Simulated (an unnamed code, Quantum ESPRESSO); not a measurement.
# Lattice dynamics of SrInH3 (Pm-3m) in two programs

How does SrInH3 (Pm-3m) vibrate, and is this structure a minimum?

Program: Quantum ESPRESSO 7.5. Level of theory: DFT LDA, scalar-relativistic, plane waves, PseudoDojo norm-conserving pseudopotentials. Results are calculated unless marked as measured.

The structure was built from a prototype and need not be the compound's stable phase.

## Step 1: Starting point

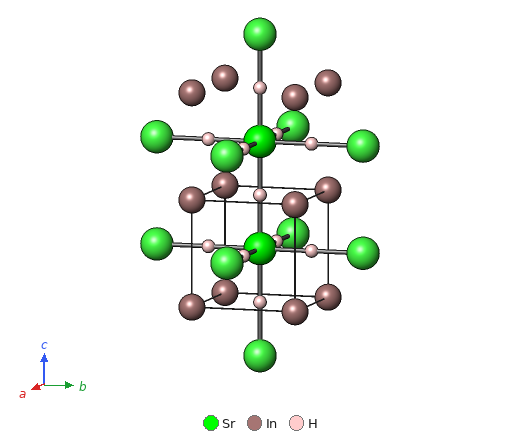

Start, viewed slightly off an axis; strontium green, indium brown, hydrogen pink. 1×1×2 cells are drawn. Some periodic images of atoms are drawn too.

## Step 2: A probe with smearing

Before anything dear is run, a loose run with smearing shows whether this is a metal and how far the cell is from rest.

probe.in reads:

```
&control
   calculation = 'scf'
   prefix = 'x'
   outdir = './tmp'
   pseudo_dir = './pseudo'
   tprnfor = .true.
   tstress = .true.
   verbosity = 'high'
/
&system
   ibrav = 0
   nat = 5
   ntyp = 3
   ecutwfc = 74.0
   occupations = 'smearing'
   smearing = 'gaussian'
   degauss = 0.01
/
&electrons
   conv_thr = 1.0d-07
   mixing_beta = 0.7
   electron_maxstep = 100
/
ATOMIC_SPECIES
 Sr     87.6200  Sr.upf
 In    114.8180  In.upf
 H       1.0080  H.upf
CELL_PARAMETERS angstrom
     4.723560000    0.000000000    0.000000000
     0.000000000    4.723560000    0.000000000
     0.000000000    0.000000000    4.723560000
ATOMIC_POSITIONS crystal
 Sr     0.500000000   0.500000000   0.500000000
 In     0.000000000   0.000000000   0.000000000
 H      0.000000000   0.500000000   0.500000000
 H      0.500000000   0.500000000   0.000000000
 H      0.500000000   0.000000000   0.500000000
K_POINTS automatic
 4 4 4 0 0 0
```

Run with:

```sh
$ OMP_NUM_THREADS=1 mpirun -n 4 pw.x -nk 4 -in probe.in > probe.out
```

Output:

```text
[banners, grids, parts of the stress and lines that vanish by symmetry left out]
Program PWSCF v.7.5
     Message from routine setup:
     using ibrav=0 with symmetry is DISCOURAGED, use correct ibrav instead
[...]
kinetic-energy cutoff     =      74.0000  Ry
     charge density cutoff     =     296.0000  Ry
     scf convergence threshold =      1.0E-07
[...]
Exchange-correlation= SLA  PW   NOGX NOGC
                           (   1   4   0   0   0   0   0)
[...]
48 Sym. Ops., with inversion, found
[...]
(     0          1          0      )
                  (     0          0          1      )
[...]
(  0.0000000  1.0000000  0.0000000 )
                  (  0.0000000  0.0000000  1.0000000 )
[...]
(     0         -1          0      )
                  (     0          0          1      )
[...]
( -1.0000000  0.0000000  0.0000000 )
                  (  0.0000000  1.0000000  0.0000000 )
[...]
number of k points=    10  Gaussian smearing, width (Ry)=  0.0100
[...]
End of self-consistent calculation
[...]
the Fermi energy is     3.3377 ev
!    total energy              =    -204.43730682 Ry
[...]
convergence has been achieved in   7 iterations
[...]
atom    1 type  1   force =     0.00000000    0.00000000    0.00000000
     atom    2 type  2   force =     0.00000000    0.00000000    0.00000000
     atom    3 type  3   force =     0.00000000    0.00000000    0.00000000
     atom    4 type  3   force =     0.00000000    0.00000000    0.00000000
     atom    5 type  3   force =     0.00000000    0.00000000    0.00000000
[...]
Total force =     0.000000     Total SCF correction =     0.000000
[...]
total   stress  (Ry/bohr**3)                   (kbar)     P=      -30.68
[...]
XML data file, charge density, pseudopotentials, collected wavefunctions

   JOB DONE.
```

Run time: 5.1 s. Hardware: 4 MPI ranks of Arm Neoverse V2, shared host; 20 s of CPU time.

This step gave:

```
volume per atom   : 21.08 Å³
pressure          : -3.068 GPa
gap on the k-mesh : 0.2842 eV
```

A gap of 0.28 eV on this mesh is too small to trust, so smearing is kept; the start stands at -3.1 GPa.

## Step 3: Relaxing the cell and atoms

The relaxation runs at a cutoff a fifth above that of the response, since stress converges more slowly with the basis than frequencies do. Forces and stress are brought to rest with tight thresholds.

relax.in reads:

```
&control
   calculation = 'vc-relax'
   prefix = 'x'
   outdir = './tmp'
   pseudo_dir = './pseudo'
   tprnfor = .true.
   tstress = .true.
   forc_conv_thr = 2.0d-05
   etot_conv_thr = 1.0d-07
   nstep = 40
/
&system
   ibrav = 0
   nat = 5
   ntyp = 3
   ecutwfc = 89
   occupations = 'smearing'
   smearing = 'gaussian'
   degauss = 0.002
/
&electrons
   conv_thr = 1.0d-11
   mixing_beta = 0.7
   electron_maxstep = 100
/
&ions
/
&cell
   press_conv_thr = 0.2
/
ATOMIC_SPECIES
 Sr     87.6200  Sr.upf
 In    114.8180  In.upf
 H       1.0080  H.upf
CELL_PARAMETERS angstrom
     4.723560000    0.000000000    0.000000000
     0.000000000    4.723560000    0.000000000
     0.000000000    0.000000000    4.723560000
ATOMIC_POSITIONS crystal
 Sr     0.500000000   0.500000000   0.500000000
 In     0.000000000   0.000000000   0.000000000
 H      0.000000000   0.500000000   0.500000000
 H      0.500000000   0.500000000   0.000000000
 H      0.500000000   0.000000000   0.500000000
K_POINTS automatic
 6 6 6 0 0 0
```

Run with:

```sh
$ OMP_NUM_THREADS=1 mpirun -n 4 pw.x -nk 4 -in relax.in > relax.out
```

Output:

```text
[banners, grids, parts of the stress and lines that vanish by symmetry left out]
[banner, memory and clock lines left out]
Program PWSCF v.7.5

[...]
kinetic-energy cutoff     =      89.0000  Ry
     charge density cutoff     =     356.0000  Ry
     scf convergence threshold =      1.0E-11
[...]
energy convergence thresh.=      1.0E-07
     force convergence thresh. =      2.0E-05
     press convergence thresh. =      2.0E-01
     Exchange-correlation= SLA  PW   NOGX NOGC
                           (   1   4   0   0   0   0   0)
[...]
48 Sym. Ops., with inversion, found
[...]
number of k points=    20  Gaussian smearing, width (Ry)=  0.0020
[...]
End of self-consistent calculation
[...]
the Fermi energy is     3.3339 ev
!    total energy              =    -204.43757255 Ry
[...]
convergence has been achieved in  11 iterations
[...]
atom    1 type  1   force =     0.00000000    0.00000000    0.00000000
     atom    2 type  2   force =     0.00000000    0.00000000    0.00000000
     atom    3 type  3   force =     0.00000000    0.00000000    0.00000000
     atom    4 type  3   force =     0.00000000    0.00000000    0.00000000
     atom    5 type  3   force =     0.00000000    0.00000000    0.00000000
     Total force =     0.000000     Total SCF correction =     0.000000
[...]
total   stress  (Ry/bohr**3)                   (kbar)     P=      -30.34
[...]
number of bfgs steps    =   0
[...]
CELL_PARAMETERS (angstrom)
[...]
ATOMIC_POSITIONS (crystal)
Sr               0.5000000000        0.5000000000        0.5000000000
In               0.0000000000        0.0000000000        0.0000000000
H                0.0000000000        0.5000000000        0.5000000000
H                0.5000000000        0.5000000000        0.0000000000
[...]
New effective cutoffs (rho, wfc):  359.45   89.92
[...]
End of self-consistent calculation
[...]
the Fermi energy is     3.4535 ev
!    total energy              =    -204.43974352 Ry
[...]
convergence has been achieved in   6 iterations
[...]
atom    1 type  1   force =     0.00000000    0.00000000    0.00000000
     atom    2 type  2   force =     0.00000000    0.00000000    0.00000000
     atom    3 type  3   force =     0.00000000    0.00000000    0.00000000
     atom    4 type  3   force =     0.00000000    0.00000000    0.00000000
     atom    5 type  3   force =     0.00000000    0.00000000    0.00000000
     Total force =     0.000000     Total SCF correction =     0.000000
[...]
total   stress  (Ry/bohr**3)                   (kbar)     P=      -27.98
[...]
number of bfgs steps    =   1
[...]
WARNING: bfgs curvature condition failed, Theta= 0.877
[...]
CELL_PARAMETERS (angstrom)
[...]
ATOMIC_POSITIONS (crystal)
[...]
New effective cutoffs (rho, wfc):  365.11   91.33
[...]
End of self-consistent calculation
[...]
the Fermi energy is     3.6357 ev
!    total energy              =    -204.44261655 Ry
[...]
convergence has been achieved in   9 iterations
[...]
atom    1 type  1   force =     0.00000000    0.00000000    0.00000000
     atom    2 type  2   force =     0.00000000    0.00000000    0.00000000
     atom    3 type  3   force =     0.00000000    0.00000000    0.00000000
     atom    4 type  3   force =     0.00000000    0.00000000    0.00000000
[...]
Total force =     0.000000     Total SCF correction =     0.000000
[...]
total   stress  (Ry/bohr**3)                   (kbar)     P=       -7.53
[...]
number of bfgs steps    =   4
[...]
CELL_PARAMETERS (angstrom)
[...]
ATOMIC_POSITIONS (crystal)
[...]
New effective cutoffs (rho, wfc):  397.07   99.33
[...]
the Fermi energy is     4.6844 ev
!    total energy              =    -204.44965155 Ry
[...]
convergence has been achieved in   8 iterations
[...]
Total force =     0.000000     Total SCF correction =     0.000000
[...]
total   stress  (Ry/bohr**3)                   (kbar)     P=        1.87
[...]
number of bfgs steps    =   5
[...]
CELL_PARAMETERS (angstrom)
[...]
ATOMIC_POSITIONS (crystal)
[...]
New effective cutoffs (rho, wfc):  395.18   98.86
[...]
the Fermi energy is     4.6138 ev
!    total energy              =    -204.44967787 Ry
[...]
convergence has been achieved in   7 iterations
[...]
Total force =     0.000000     Total SCF correction =     0.000000
[...]
total   stress  (Ry/bohr**3)                   (kbar)     P=       -0.07
[...]
number of bfgs steps    =   6
[...]
CELL_PARAMETERS (angstrom)
[...]
ATOMIC_POSITIONS (crystal)
[...]
New effective cutoffs (rho, wfc):  395.26   98.88
[...]
End of self-consistent calculation
[...]
the Fermi energy is     4.6167 ev
!    total energy              =    -204.44967791 Ry
[...]
convergence has been achieved in   5 iterations
[...]
atom    3 type  3   force =     0.00000000    0.00000000    0.00000000
     atom    4 type  3   force =     0.00000000    0.00000000    0.00000000
     atom    5 type  3   force =     0.00000000    0.00000000    0.00000000
     Total force =     0.000000     Total SCF correction =     0.000000
[...]
total   stress  (Ry/bohr**3)                   (kbar)     P=       -0.00
[...]
bfgs converged in   8 scf cycles and   7 bfgs steps
[...]
End of BFGS Geometry Optimization
     Final enthalpy           =    -204.4496779116 Ry
     File ./tmp/x.bfgs deleted, as requested
[...]
CELL_PARAMETERS (angstrom)
[...]
ATOMIC_POSITIONS (crystal)
[...]
H                0.5000000000        0.5000000000        0.0000000000
H                0.5000000000        0.0000000000        0.5000000000
[...]
Final scf calculation at the relaxed structure.
[...]
kinetic-energy cutoff     =      89.0000  Ry
     charge density cutoff     =     356.0000  Ry
     scf convergence threshold =      1.0E-13
[...]
press convergence thresh. =      2.0E-01
     Exchange-correlation= SLA  PW   NOGX NOGC
                           (   1   4   0   0   0   0   0)
[...]
48 Sym. Ops., with inversion, found
[...]
number of k points=    20  Gaussian smearing, width (Ry)=  0.0020
[...]
c_bands:  1 eigenvalues not converged
     c_bands:  1 eigenvalues not converged
     c_bands:  1 eigenvalues not converged
     c_bands:  1 eigenvalues not converged
[...]
End of self-consistent calculation
[...]
the Fermi energy is     4.6169 ev
!    total energy              =    -204.44966441 Ry
[...]
convergence has been achieved in  12 iterations
[...]
atom    1 type  1   force =     0.00000000    0.00000000    0.00000000
     atom    2 type  2   force =     0.00000000    0.00000000    0.00000000
     atom    3 type  3   force =     0.00000000    0.00000000    0.00000000
     atom    4 type  3   force =     0.00000000    0.00000000    0.00000000
     atom    5 type  3   force =     0.00000000    0.00000000    0.00000000
     Total force =     0.000000     Total SCF correction =     0.000000
[...]
total   stress  (Ry/bohr**3)                   (kbar)     P=        0.03
[...]
XML data file, charge density, pseudopotentials, collected wavefunctions
```

Run time: 96 s. Hardware: 4 MPI ranks.

Relaxation path:

```tsv
step	energy less that of the first step (eV)	largest force (eV/Å)	pressure (GPa)	volume (Å³)
1	0.0000	0.0000	-3.03	105.39
2	-0.0295	0.0000	-2.80	103.77
3	-0.0686	0.0000	-2.41	101.37
4	-0.1150	0.0000	-1.82	97.84
5	-0.1582	0.0000	-0.75	92.69
6	-0.1643	0.0000	0.19	89.38
7	-0.1647	0.0000	-0.01	90.02
8	-0.1647	0.0000	0.00	89.99
9	-0.1645	0.0000	0.00	89.99
```

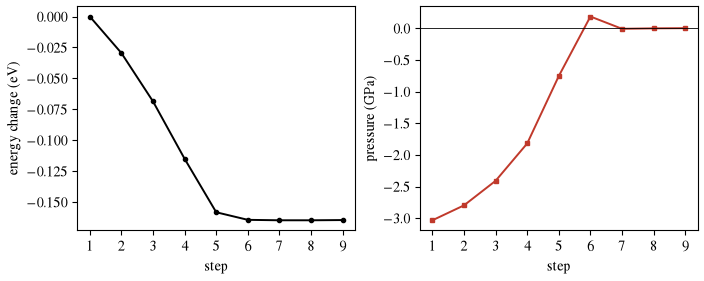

Energy and pressure along the relaxation.

```tsv
conventional cell, symmetrised	before	after	change
a (Å)	4.724	4.481	-5.1 %
b (Å)	4.724	4.481	-5.1 %
c (Å)	4.724	4.481	-5.1 %
volume (Å³/atom)	21.08	18.00	-14.6 %
```

Final coordinates:

```cif
data_structure
_symmetry_space_group_name_H-M 'P 1'
_symmetry_Int_Tables_number 1
_cell_length_a 4.4813
_cell_length_b 4.4813
_cell_length_c 4.4813
_cell_angle_alpha 90.000
_cell_angle_beta 90.000
_cell_angle_gamma 90.000
_cell_volume 89.99
loop_
_atom_site_label
_atom_site_type_symbol
_atom_site_fract_x
_atom_site_fract_y
_atom_site_fract_z
_atom_site_occupancy
Sr1 Sr 0.50000 0.50000 0.50000 1
In2 In 0.00000 0.00000 0.00000 1
H3 H 0.00000 0.50000 0.50000 1
H4 H 0.50000 0.50000 0.00000 1
H5 H 0.50000 0.00000 0.50000 1
```

The last row of the table of steps is pw.x's closing run on a basis chosen anew for the final cell, so its energy can jump.

Read from the output:

* volume per atom: 18.00 Å³
* pressure: 0.003000 GPa
* gap on the k-mesh: 0 eV

The volume changes by -14.6 % from the cell with which this run began.

## Step 4: Self-consistent run for the response

Perturbation theory inherits every error of the wavefunctions, so the threshold is set near the limit of the arithmetic. Smearing stays on, as the first look found no gap above 0.3 eV.

scf.in reads:

```
&control
   calculation = 'scf'
   prefix = 'x'
   outdir = './tmp'
   pseudo_dir = './pseudo'
   tprnfor = .true.
   tstress = .true.
/
&system
   ibrav = 0
   nat = 5
   ntyp = 3
   ecutwfc = 74.0
   occupations = 'smearing'
   smearing = 'gaussian'
   degauss = 0.002
/
&electrons
   conv_thr = 1.0d-12
   mixing_beta = 0.7
   electron_maxstep = 100
/
ATOMIC_SPECIES
 Sr     87.6200  Sr.upf
 In    114.8180  In.upf
 H       1.0080  H.upf
CELL_PARAMETERS angstrom
     4.481297864    0.000000000    0.000000000
     0.000000000    4.481297864    0.000000000
     0.000000000    0.000000000    4.481297864
ATOMIC_POSITIONS crystal
 Sr     0.500000000   0.500000000   0.500000000
 In     0.000000000   0.000000000   0.000000000
 H      0.000000000   0.500000000   0.500000000
 H      0.500000000   0.500000000   0.000000000
 H      0.500000000   0.000000000   0.500000000
K_POINTS automatic
 6 6 6 0 0 0
```

Run with:

```sh
$ OMP_NUM_THREADS=1 mpirun -n 4 pw.x -nk 4 -in scf.in > scf.out
```

Output:

```text
[banners, grids, parts of the stress and lines that vanish by symmetry left out]
[banner, memory and clock lines left out]
Program PWSCF v.7.5

[...]
kinetic-energy cutoff     =      74.0000  Ry
     charge density cutoff     =     296.0000  Ry
     scf convergence threshold =      1.0E-12
[...]
Exchange-correlation= SLA  PW   NOGX NOGC
                           (   1   4   0   0   0   0   0)
[...]
48 Sym. Ops., with inversion, found
[...]
number of k points=    20  Gaussian smearing, width (Ry)=  0.0020
[...]
End of self-consistent calculation
[...]
the Fermi energy is     4.6273 ev
!    total energy              =    -204.44959069 Ry
[...]
convergence has been achieved in  12 iterations
[...]
atom    1 type  1   force =     0.00000000    0.00000000    0.00000000
     atom    2 type  2   force =     0.00000000    0.00000000    0.00000000
     atom    3 type  3   force =     0.00000000    0.00000000    0.00000000
     atom    4 type  3   force =     0.00000000    0.00000000    0.00000000
     atom    5 type  3   force =     0.00000000    0.00000000    0.00000000
     Total force =     0.000000     Total SCF correction =     0.000000
[...]
total   stress  (Ry/bohr**3)                   (kbar)     P=       -0.09
[...]
XML data file, charge density, pseudopotentials, collected wavefunctions
```

Wall time 9.3 s (4 MPI ranks).

This step gave:

```yaml
pressure: -0.009 GPa
```

The cell stands at -0.009 GPa, close enough for phonons.

(Part 1 of 3 ends here.)

[Host names and launcher messages were left out of these logs when they were recorded.]

[Logs are printed without paths, hosts, clocks, repeated set-up lines and the standing remarks that a program may print on its own settings, such as how far it seeks lower states.]

[Hosts, paths, dates, database ids (printed as entryN), source tags and the programs' standing remarks are cut or masked in the printed files.]
